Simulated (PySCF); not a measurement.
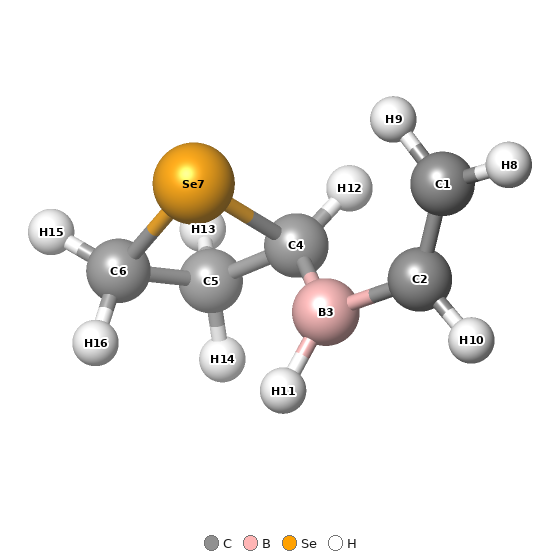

The molecule: C₅H₉BSe, SMILES C=CB[C@H]1CC[Se]1.

Kohn-Sham orbital energies near the frontier, CAM-B3LYP/def2-SVPD, PySCF 2.14.0, at a GFN2-xTB geometry (no frequency check), isolated molecule; empty levels in grey, levels within 0.03 eV side by side.

**Where do the frontier orbitals lie?**

HOMO at −7.84 eV, LUMO at −0.18 eV, 7.66 eV apart.

**On which atoms do HOMO and LUMO mostly sit?**

HOMO: Se7 48 %, C1 11 %, C4 10 %. LUMO: Se7 52 %, C4 13 %, C6 8 % (Löwdin shares).

**List the levels with the atoms that carry most of them (a dash for levels above zero or within 0.03 eV of another, where shares mean little).**

```tsv
orbital	energy (eV)	Löwdin shares
LUMO+1	0.46	–
LUMO	−0.18	Se7 52 %, C4 13 %, C6 8 %
HOMO	−7.84	Se7 48 %, C1 11 %, C4 10 %
HOMO−1	−8.86	Se7 25 %, C1 20 %, C2 19 %
HOMO−2	−9.64	Se7 33 %, C4 15 %, C5 11 %
```

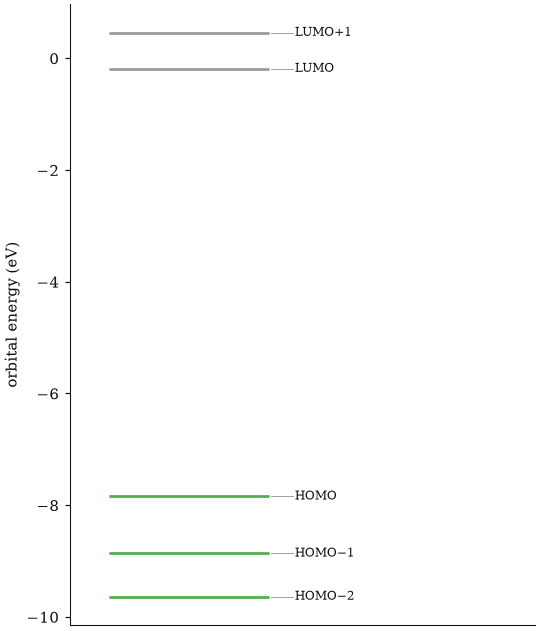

Known limits of this run: the tight-binding geometry is rougher than a DFT one and adds to the error; spin-orbit coupling is left out, and with Se it can shift these levels and split any degenerate set; one conformer of a flexible molecule; empty levels above zero depend strongly on the basis.

The TDDFT CAM-B3LYP/def2-SVPD run behind this (16 atoms in its input) took 2 min on one thread of Arm Neoverse V1, with a peak memory of 1.1 GiB. The host was shared with other jobs, which can slow a run.
